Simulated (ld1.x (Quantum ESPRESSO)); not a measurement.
Run report: Ge, pseudopotential generation

- system: germanium (Ge, Z = 32), core [Ar] 3d10, reference valence 4s2 4p1.5 (an ion of charge +0.5), valence charge 4.
- method: ultrasoft potential, LDA (PZ), scalar-relativistic, made with ld1.x (Quantum ESPRESSO) 7.5

**The input**
```
 &input
   title='Ge', zed=32., rel=1, dft='PZ', iswitch=3,
   config='[Ar] 3d10 4s2 4p1.5',
   nld=2, rlderiv=2.15, eminld=-3.0, emaxld=5.0, deld=0.02
 /
 &inputp
   pseudotype=3, tm=.true., lloc=-1, rcloc=1.65,
   nlcc=.true., rcore=1.45,
   which_augfun='PSQ', rmatch_augfun=0.85,
   file_pseudopw='Ge.UPF', file_wfcaegen='ae.wfc', file_wfcncgen='nc.wfc', file_beta='beta', file_chi='chi', file_wfcusgen='us.wfc'
 /
4
4S  1  0   2.00   0.00  1.05  1.45  0.0
4S  1  0   0.00  -0.75  1.05  1.45  0.0
4P  2  1   1.50   0.00  1.80  1.95  0.0
4P  2  1   0.00  -0.10  1.80  1.95  0.0
 &test
   configts(1)='4s2 4p1.5'
 /
```

Launched with:
```bash
ld1.x < Ge.in > Ge.out
```

**Log**
```
     Program LD1 v.7.5
     --------------------------- All-electron run ----------------------------

     Ge
     scalar relativistic calculation

     atomic number is 32.00
     dft =PZ   lsd =0 sic =0 latt =0  beta=0.20 tr2=1.0E-14
     Exchange-correlation= PZ
                           (   1   1   0   0   0   0   0)
     mesh =1207 r(mesh) = 100.41023 a.u. xmin = -7.00 dx = 0.01250
     1 Ry =  13.60569312 eV, c = 137.03599908

     n l     nl                  e(Ry)          e(Ha)          e(eV)
     1 0     1S 1( 2.00)      -804.4768      -402.2384    -10945.4642
     2 0     2S 1( 2.00)      -100.9664       -50.4832     -1373.7173
     2 1     2P 1( 6.00)       -88.3696       -44.1848     -1202.3302
     3 0     3S 1( 2.00)       -12.6416        -6.3208      -171.9974
     3 1     3P 1( 6.00)        -8.7937        -4.3968      -119.6439
     3 2     3D 1(10.00)        -2.4849        -1.2425       -33.8089
     4 0     4S 1( 2.00)        -1.1648        -0.5824       -15.8479
     4 1     4P 1( 1.50)        -0.5567        -0.2784        -7.5748

     final scf error:  3.4E-15 reached in  24 iterations

     Etot =   -4191.580151 Ry,   -2095.790075 Ha,  -57029.353234 eV

     Ekin =    4265.932896 Ry,    2132.966448 Ha,   58040.973861 eV
     Encl =  -10098.724405 Ry,   -5049.362203 Ha, -137400.145194 eV
     Eh   =    1794.023567 Ry,     897.011783 Ha,   24408.934104 eV
     Exc  =    -152.812208 Ry,     -76.406104 Ha,   -2079.116004 eV

     normalization and overlap integrals

     s(1S/1S) =  1.000000  <r> =   0.0471  <r2> =    0.0030  r(max) =   0.0309
     s(2S/2S) =  1.000000  <r> =   0.2104  <r2> =    0.0522  r(max) =   0.1754
     s(2P/2P) =  1.000000  <r> =   0.1839  <r2> =    0.0414  r(max) =   0.1418
     s(3S/3S) =  1.000000  <r> =   0.6254  <r2> =    0.4515  r(max) =   0.5402
     s(3P/3P) =  1.000000  <r> =   0.6478  <r2> =    0.4945  r(max) =   0.5402
     s(3D/3D) =  1.000000  <r> =   0.7365  <r2> =    0.6965  r(max) =   0.5012
     s(4S/4S) =  1.000000  <r> =   2.0658  <r2> =    4.9163  r(max) =   1.7277
     s(4P/4P) =  1.000000  <r> =   2.6835  <r2> =    8.4517  r(max) =   2.1367

     ------------------------ End of All-electron run ------------------------

     --------------------- Generating US pseudopotential ---------------------

      Generating local potential from pseudized AE potential:
      Matching radius rcloc =   1.6500

      Local pseudo, rcloc= 1.664 Estimated cut-off energy=     8.69 Ry

      Computing core charge for nlcc:

       r > 1.45 : true rho core
       r < 1.45 : rho core = a sin(br)/r    a=   3.18  b=   1.85

      Integrated core pseudo-charge :   3.27
      Wfc-us  4S rcutus= 1.432  Estimated cut-off energy=    20.13 Ry
      Wfc-us  4S rcutus= 1.432  Estimated cut-off energy=    20.58 Ry
      Wfc-us  4P rcutus= 1.933  Estimated cut-off energy=    19.68 Ry
      Wfc-us  4P rcutus= 1.933  Estimated cut-off energy=    20.37 Ry

     Q pseudized with Bessel functions
     Expected ecutrho=     322.8847 due to l1=  1   l2=  1

       Warning: n=1, l=0 expected 0 nodes, found 1
       Setting wfc to zero for this iteration
       (This warning will only be printed once per wavefunction)

       Zero norm: self consistency problem; state:  1 (l=  0, j=0.0)

 %%%%%%%%%%%%%%%%%%%%%%%%%%%%%%%%%%%%%%%%%%%%%%%%%%%%%%%%%%%%%%%%%%%%%%%%%%%%%%
     Error in routine chargeps (1):
     negative rho
 %%%%%%%%%%%%%%%%%%%%%%%%%%%%%%%%%%%%%%%%%%%%%%%%%%%%%%%%%%%%%%%%%%%%%%%%%%%%%%

     stopping ...
```

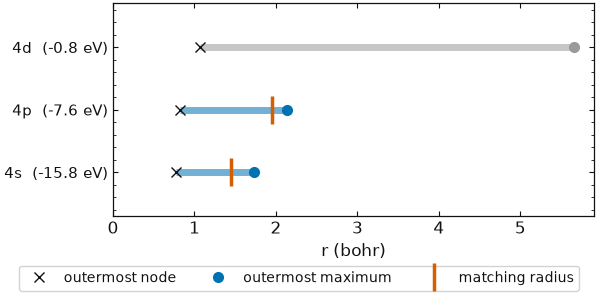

**Figure 1.** Outer shells of the all-electron reference atom: each bar runs from the outermost node (or the nucleus) to the outermost maximum of u(r); the tick is the radius chosen for the pseudo-wave. Shells without a tick have no pseudo-wave of their own. Levels, nodes and maxima are from ld1.x, scalar-relativistic.

- Radii against the shells: 4s: 1.45 bohr, between node and maximum; 4p: 1.95 bohr, between node and maximum.

**Outcome**

```tsv
quantity	value
outcome	ended with an error
hardware	1 CPU thread, shared host
```

**Diagnosis**

The generator stopped with the message “chargeps: negative rho”. In words: the spherical valence density built from the smooth waves and the augmentation charge turned negative at some radius.

The run behind this lasted 0.1 s of wall time on one thread (processor not recorded).
